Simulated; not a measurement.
## Single-point calculation of Ge$_{13}$Si$_{3}$

Ge$_{13}$Si$_{3}$ (Cm, 16 atoms in the cell), computed with DFT PBEsol, scalar-relativistic, plane waves, PAW, no spin polarisation.

The structure was built on a prototype by a generator; it need not be a known phase.

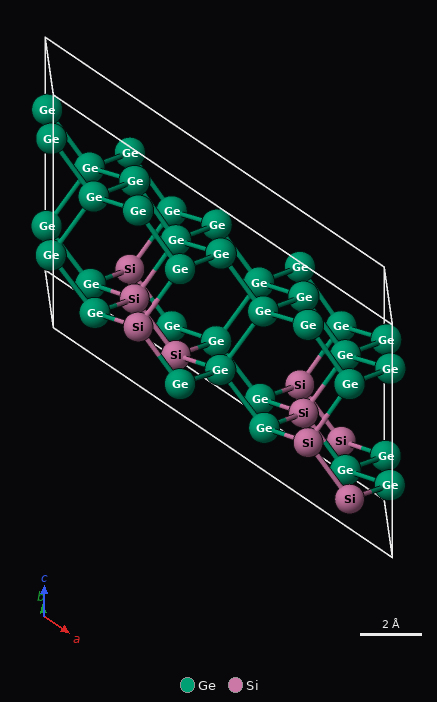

Figure 1. The structure as given in the input (ball-and-stick view of the cell 2 times as large as that of the calculation, set on its symmetry axes, seen at an oblique angle). Near neighbours in the crystal (not all of them lie inside the picture): Ge has 3 Ge at 2.44 to 2.46 Å and 1 Si at 2.40 to 2.42 Å; Ge has 4 Ge at 2.43 to 2.45 Å; Ge has 2 Ge at 2.45 to 2.46 Å and 2 Si at 2.41 to 2.42 Å; Si has 3 Ge at 2.41 to 2.42 Å and 1 Si at 2.38 Å; Si has 4 Ge at 2.40 to 2.41 Å.

Key numbers:

| quantity | value |
| --- | --- |
| outcome | converged |
| space group (tolerance 0.01 Å) | Cm (8) |
| electrons treated | 194 |
| free energy | −57159.7968 eV |
| Fermi energy | 8.083 eV |
| gap on the k-point mesh | 0.14 eV |
| gap on the band path | 0.14 eV |
| pressure | 0.00 GPa |
| largest force (length of the vector) | under 0.001 eV/Å |
| hardware | 4 threads of AMD EPYC (Zen 3), 64 GiB of memory available, shared host |
| wall time | 90 s (CPU time 5.8 min) |
| peak memory | 2.2 GiB |

Input:
```yaml
crystal:
  lattice:
    - [-0.0010139127, 5.6222764668, 5.6222764668]
    - [5.6224345126, -0.001081798, 5.622344352]
    - [5.6224345126, 5.622344352, -0.001081798]
  atoms:
    - { symbol: Ge, position: [0.3796236305, 0.37352955, 0.37352955] }
    - { symbol: Ge, position: [0.3751603372, 0.3749689223, 0.8748444245] }
    - { symbol: Ge, position: [0.3751603372, 0.8748444245, 0.3749689223] }
    - { symbol: Ge, position: [0.379551101, 0.8735315209, 0.8735315209] }
    - { symbol: Ge, position: [0.8733099491, 0.3735711181, 0.3735711181] }
    - { symbol: Ge, position: [0.8719688444, 0.3780134205, 0.8780382123] }
    - { symbol: Ge, position: [0.8719688444, 0.8780382123, 0.3780134205] }
    - { symbol: Si, position: [0.8734137499, 0.8736495677, 0.8736495677] }
    - { symbol: Ge, position: [0.2499132492, 0.2499935766, 0.2499935766] }
    - { symbol: Ge, position: [0.2498578772, 0.2499353364, 0.7501123881] }
    - { symbol: Ge, position: [0.2498578772, 0.7501123881, 0.2499353364] }
    - { symbol: Ge, position: [0.2454668775, 0.7515191257, 0.7515191257] }
    - { symbol: Si, position: [0.7501918893, 0.249904785, 0.249904785] }
    - { symbol: Ge, position: [0.751569957, 0.2455170577, 0.751460442] }
    - { symbol: Ge, position: [0.751569957, 0.751460442, 0.2455170577] }
    - { symbol: Si, position: [0.7514155218, 0.7514105519, 0.7514105519] }
basis:
  ecutwfc: 420
kpoints:
  mp_grid: { grid: [6, 6, 6] }
  band_path:
    path: [[0.0, 0.0, 0.0], [0.041667, 0.020833, 0.020833]]
    npoints: 1
hamiltonian:
  xc: pbesol
scf:
  occupations: { method: gaussian, width: 0.01 }
  n_extra_bands: 11
output:
  forces: true
  stress: true
  eigenvalues: true
```

Run as:
```bash
dft run input.yaml --threads 4 --pin off --max-ram 10240MiB --backend cpu --events-out ev --progress --plain --runs-dir out
```

Log:
```
scf.n_extra_bands = 11 over 97 filled bands (N_el = 194.0): the run solves 108 bands
Engine: dft, x86_64-unknown-linux-gnu
Pseudopotentials: kind: paw
Pseudopotential: Ge, paw, valence charge 14, recommended cutoff 420 eV (normal), Ge.paw
Pseudopotential: Si, paw, valence charge 4, recommended cutoff 420 eV (normal), Si.paw
Functional definition: PBEsol
  exchange = pbesol_x
  correlation = pbesol_c
Crystal: 16 atoms, lattice volume = 355.555 Å³
Basis set: ecut = 420 eV, 6879 PW (Γ), exchange–correlation on 108×108×108 points (8 copies of the dense FFT grid, shifted against one another)
Bands: 108, of which v1, the nominal top of the filled ones, is band 97 counted from 1 (96 counted from 0)
Symmetry: 2 space group operations
Space group: Cm (ITA 8), of the structure as read, at distance tolerance 7.1e-5 Å
k-points: 68 of 216 (time reversal used)
Non-local potential: Ge, projectors of the file, l = 0: 2, l = 1: 2, l = 2: 3, l = 3: 1
Non-local potential: Si, projectors of the file, l = 0: 2, l = 1: 2, l = 2: 2
PAW form: soft (Blöchl's): semilocal exchange-correlation on the pseudo side does not see the compensation charge
PAW frozen core: Ge, regenerated for the run's functional, and the local potential with it (the file was generated under x = pbe(κ = 0.804, μ = 0.2195149727645171), c = pbe(β = 0.06672455060314922))
PAW frozen core: Si, regenerated for the run's functional, and the local potential with it (the file was generated under x = pbe(κ = 0.804, μ = 0.2195149727645171), c = pbe(β = 0.06672455060314922))
PAW one-centre angular grid: Ge, 590 points (default); XC on 64 Gauss nodes
PAW one-centre angular grid: Si, 110 points (default); XC on 64 Gauss nodes
Initial density: superposition of atomic densities (neutral atoms: chi_scale 0, normalization atom), corrected by the library's trained network
Initial wavefunctions: pseudopotential atomic-orbital guess
Functional: x = pbesol(κ = 0.804, μ = 0.12345679012345678), c = pbesol(β = 0.046)
SCF iter   1: F=—  HF=-57159.811635 eV  |F-HF|=—  |Δ(HF+E_count)|=         —  Δρ=2.64e-3  dr2=3.31e-2  ethr=1.77e-3  ⟨swp⟩=6.0  Hψ=26841  notcnv=0  defer=5
preconditioner: auto → Resta (q_TF=auto, 2.466 Å⁻¹)  ε∞=2.8  [insulator: Δε(μ)=0.141 eV  Ē_g=20.289 eV  σ=0.010 eV  W_gap=1.00  n_scr=88 (ndim 8)  ℏωp=27.4 eV  f_vac=0.041  D(μ)=0.00/eV (n_scr^D=0)  ε∞_Penn≈2.8]
SCF iter   2: F=—  HF=-57159.797450 eV  |F-HF|=—  |Δ(HF+E_count)|=   1.42e-2  Δρ=1.59e-3  dr2=1.08e-2  ethr=1.71e-5  ⟨swp⟩=2.4  Hψ=9925  notcnv=0  defer=305
SCF iter   3: F=—  HF=-57159.797589 eV  |F-HF|=—  |Δ(HF+E_count)|=   1.39e-4  Δρ=5.84e-4  dr2=9.49e-4  ethr=5.55e-6  ⟨swp⟩=2.1  Hψ=14086  notcnv=0  defer=305
SCF iter   4: F=—  HF=-57159.796748 eV  |F-HF|=—  |Δ(HF+E_count)|=   8.41e-4  Δρ=1.66e-4  dr2=1.48e-4  ethr=4.89e-7  ⟨swp⟩=2.0  Hψ=14032  notcnv=0  defer=305
SCF iter   5: F=—  HF=-57159.796852 eV  |F-HF|=—  |Δ(HF+E_count)|=   1.04e-4  Δρ=5.11e-5  dr2=1.07e-5  ethr=7.64e-8  ⟨swp⟩=2.0  Hψ=9215  notcnv=0  defer=305
SCF iter   6: F=—  HF=-57159.796827 eV  |F-HF|=—  |Δ(HF+E_count)|=   2.52e-5  Δρ=2.07e-5  dr2=9.38e-7  ethr=5.50e-9  ⟨swp⟩=2.0  Hψ=13635  notcnv=0  defer=305
SCF iter   7: F=—  HF=-57159.796826 eV  |F-HF|=—  |Δ(HF+E_count)|=   2.10e-7  Δρ=5.37e-6  dr2=8.89e-8  ethr=5.15e-11  ⟨swp⟩=7.8  Hψ=33377  notcnv=0
SCF iter   8: F=-57159.796826 eV  HF=-57159.796826 eV  |F-HF|=1.75e-9  |Δ(HF+E_count)|=   1.36e-8  Δρ=1.77e-6  dr2=4.63e-9  ethr=4.58e-11  ⟨swp⟩=4.0  Hψ=22740  notcnv=0
SCF 1 converged in 8 iterations: F = -57159.796826 eV  dr2 = 4.63e-9
  greatest PAW one-centre occupation: 0.998 electrons in one spin orbital (limit 2), on the Ge atom at site 1 (counted from 0), in its partial waves of l = 2
```

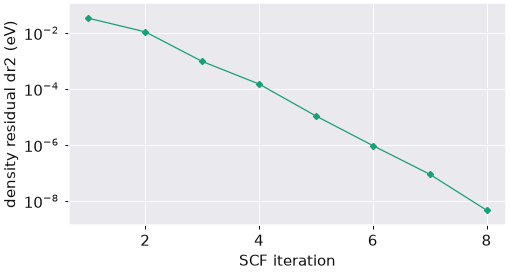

Figure 2. Convergence of the self-consistent field: density residual dr2 against the SCF iteration. The residual falls at every step.

```
NSCF: frozen V_eff on 2 k-points
SCF converged after 8 iterations
Free energy (F): -57159.796826 eV
Harris-Foulkes:  -57159.796826 eV  (|F-HF|=1.75e-9)
Internal energy: -57159.796826 eV  (E = F + TS)
E sigma→0 (E₀):  -57159.796826 eV
Fermi energy:    8.083465 eV
--- Per-component energies (eV) ---
  E_band       = -1993.278881
  E_kinetic    = 1570.506503
  E_local      = -33961.221658  (includes V_loc(G=0)·N_el)
  E_nonlocal   = 5541.607581
  E_hartree    = 14960.854044
  E_xc         = -1138.493099
  E_vxc        = -981.917862  (∫ρ·V_xc dr)
  E_paw        = -27227.057986  (= ΣΔE_a)
  E_vpaw       = -4083.978538  (= ΣTr[D̂ρ^β])
  E_aug_tail   = 0.004064  (compensation charges beyond the density's cutoff)
  E_ewald      = -16918.024128
  E_core_change = 12.027853  (= ΣΔE_core)
  E_smearing   = -0.000000  (= −TS)
  E_closure    = -0.000000  (closes the sum)
  Σ components = -57159.796826   (vs F -57159.796826, Δ=0.00e0)
--- Forces (eV/Å), atoms counted from 1 ---
  atom   1  Ge    -0.00000823     0.00021969     0.00021969
  atom   2  Ge     0.00008391     0.00017937     0.00034527
  atom   3  Ge     0.00008391     0.00034527     0.00017937
  atom   4  Ge    -0.00005947     0.00025393     0.00025393
  atom   5  Ge     0.00013066     0.00017191     0.00017191
  atom   6  Ge    -0.00022656     0.00025729     0.00009652
  atom   7  Ge    -0.00022656     0.00009652     0.00025729
  atom   8  Si     0.00021707     0.00016189     0.00016189
  atom   9  Ge    -0.00009671    -0.00013573    -0.00013573
  atom  10  Ge     0.00003795    -0.00028194    -0.00040990
  atom  11  Ge     0.00003795    -0.00040990    -0.00028194
  atom  12  Ge    -0.00020115    -0.00017224    -0.00017224
  atom  13  Si    -0.00013070    -0.00027802    -0.00027802
  atom  14  Ge     0.00005527    -0.00011098    -0.00006311
  atom  15  Ge     0.00005527    -0.00006311    -0.00011098
  atom  16  Si     0.00025117    -0.00023517    -0.00023517
  max |Σ_I F_I| component: 3.79e-6 eV/Å
--- Stress (GPa, compression-positive) ---
       -0.000088       0.000026       0.000026
        0.000026       0.000050      -0.000785
        0.000026      -0.000785       0.000050
  P = ⅓ Tr σ = 0.0000 GPa (0.000 kbar)
--- Band table (eV; the first three rows and the last of 68) ---
  k-point 0: bands = ["-16.7232", "-16.7189", "-16.7158", "-16.7107", "-16.7092", "-16.7089", "-16.7053", "-16.6993", "-16.6944", "-16.6902", "-16.6859", "-16.6764", "-16.6649", "-16.6564", "-16.6540", "-16.6427", "-16.6374", "-16.6372", "-16.6301", "-16.6277", "-16.6132", "-16.6128", "-16.6093", "-16.6050", "-16.6013", "-16.5851", "-16.5778", "-16.5710", "-16.5700", "-16.5575", "-16.5498", "-16.5464", "-16.5450", "-16.5437", "-16.5369", "-16.5311", "-16.5272", "-16.5180", "-16.5084", "-16.5068", "-16.4986", "-16.4828", "-16.4823", "-16.4738", "-16.4697", "-16.4665", "-16.4647", "-16.4626", "-16.4621", "-16.4599", "-16.4573", "-16.4390", "-16.4257", "-16.4255", "-16.4250", "-16.4240", "-16.4041", "-16.4015", "-16.3984", "-16.3977", "-16.3851", "-16.3831", "-16.3756", "-16.3750", "-16.3696", "-4.6265", "-2.6116", "-2.5679", "-2.4503", "-2.3478", "-0.8230", "-0.8212", "-0.8017", "-0.6388", "-0.5832", "-0.4480", "0.3937", "0.4666", "0.6015", "0.7589", "4.9227", "4.9492", "4.9570", "4.9749", "4.9893", "5.0112", "6.5070", "6.5776", "6.5875", "6.6293", "6.6414", "6.7001", "6.7147", "6.7713", "7.9957", "8.0036", "8.0128", "8.1541", "8.2215", "8.3306", "8.4364", "8.5300", "8.5657", "8.5953", "8.6166", "8.7671", "8.9139", "8.9754"]
  k-point 1: bands = ["-16.7239", "-16.7193", "-16.7166", "-16.7145", "-16.7130", "-16.7090", "-16.7068", "-16.7013", "-16.6967", "-16.6934", "-16.6828", "-16.6744", "-16.6658", "-16.6562", "-16.6534", "-16.6434", "-16.6349", "-16.6298", "-16.6273", "-16.6242", "-16.6114", "-16.6091", "-16.6077", "-16.6014", "-16.5971", "-16.5836", "-16.5776", "-16.5709", "-16.5687", "-16.5584", "-16.5495", "-16.5479", "-16.5456", "-16.5435", "-16.5387", "-16.5327", "-16.5267", "-16.5181", "-16.5089", "-16.5049", "-16.4987", "-16.4870", "-16.4821", "-16.4784", "-16.4738", "-16.4713", "-16.4691", "-16.4665", "-16.4630", "-16.4595", "-16.4550", "-16.4384", "-16.4305", "-16.4297", "-16.4263", "-16.4223", "-16.4022", "-16.4012", "-16.3969", "-16.3939", "-16.3869", "-16.3791", "-16.3758", "-16.3709", "-16.3669", "-4.5411", "-2.8171", "-2.5318", "-2.4122", "-2.3828", "-1.3445", "-1.2435", "-1.2038", "-0.1401", "-0.0378", "0.0205", "0.5271", "0.6204", "0.6818", "1.0815", "4.6765", "4.6796", "4.6933", "5.0290", "5.0562", "5.0576", "5.9072", "5.9152", "5.9538", "6.4053", "6.4652", "6.4782", "6.6617", "6.7149", "6.7565", "7.8509", "7.8607", "8.3640", "8.5956", "8.6879", "8.6972", "9.0180", "9.1108", "9.1501", "9.2059", "9.3268", "9.3897", "9.4260"]
  k-point 2: bands = ["-16.7256", "-16.7230", "-16.7201", "-16.7183", "-16.7167", "-16.7092", "-16.7080", "-16.7063", "-16.6997", "-16.6966", "-16.6810", "-16.6712", "-16.6662", "-16.6573", "-16.6515", "-16.6424", "-16.6299", "-16.6258", "-16.6217", "-16.6171", "-16.6086", "-16.6052", "-16.5987", "-16.5911", "-16.5856", "-16.5794", "-16.5750", "-16.5698", "-16.5663", "-16.5608", "-16.5514", "-16.5478", "-16.5463", "-16.5426", "-16.5421", "-16.5339", "-16.5291", "-16.5171", "-16.5134", "-16.5048", "-16.4994", "-16.4961", "-16.4934", "-16.4881", "-16.4812", "-16.4749", "-16.4704", "-16.4689", "-16.4647", "-16.4617", "-16.4518", "-16.4399", "-16.4373", "-16.4348", "-16.4270", "-16.4212", "-16.4010", "-16.3998", "-16.3925", "-16.3894", "-16.3874", "-16.3771", "-16.3740", "-16.3648", "-16.3613", "-4.2883", "-3.3483", "-2.4039", "-2.3009", "-2.2844", "-1.8047", "-1.6912", "-1.6439", "0.4072", "0.4823", "0.5314", "0.7278", "0.8474", "0.8945", "2.0970", "4.2626", "4.2660", "4.2754", "4.9218", "4.9332", "4.9469", "5.0341", "5.2544", "5.2850", "5.2887", "6.0406", "6.0791", "6.0901", "6.8775", "6.8914", "7.5078", "7.5161", "8.5818", "8.8724", "8.9810", "8.9935", "9.1790", "9.5786", "9.7091", "9.7400", "10.5524", "10.6419", "10.6697"]
  k-point 67: bands = ["-16.7294", "-16.7287", "-16.7276", "-16.7212", "-16.7169", "-16.7135", "-16.7078", "-16.7035", "-16.6996", "-16.6935", "-16.6787", "-16.6740", "-16.6644", "-16.6564", "-16.6482", "-16.6454", "-16.6276", "-16.6199", "-16.6145", "-16.6043", "-16.6024", "-16.6003", "-16.5917", "-16.5842", "-16.5783", "-16.5768", "-16.5734", "-16.5732", "-16.5687", "-16.5675", "-16.5522", "-16.5521", "-16.5433", "-16.5382", "-16.5374", "-16.5329", "-16.5325", "-16.5283", "-16.5224", "-16.5108", "-16.5099", "-16.5008", "-16.4974", "-16.4889", "-16.4887", "-16.4777", "-16.4690", "-16.4674", "-16.4570", "-16.4568", "-16.4558", "-16.4521", "-16.4459", "-16.4338", "-16.4254", "-16.4205", "-16.3989", "-16.3946", "-16.3882", "-16.3841", "-16.3819", "-16.3799", "-16.3773", "-16.3618", "-16.3589", "-3.9150", "-3.8363", "-2.2037", "-2.2009", "-2.1928", "-2.1346", "-2.0076", "-1.7104", "0.6013", "0.6460", "0.7217", "0.7638", "0.9396", "1.2282", "3.3196", "3.5929", "4.2099", "4.2597", "4.2969", "4.3155", "4.3598", "4.3710", "5.5641", "5.5909", "5.6367", "5.6478", "5.6650", "5.7192", "7.1032", "7.1212", "7.1947", "7.1952", "8.8395", "8.8829", "9.1755", "9.3174", "9.3408", "9.3492", "9.4778", "9.5837", "11.4937", "11.5276", "11.6393"]
```
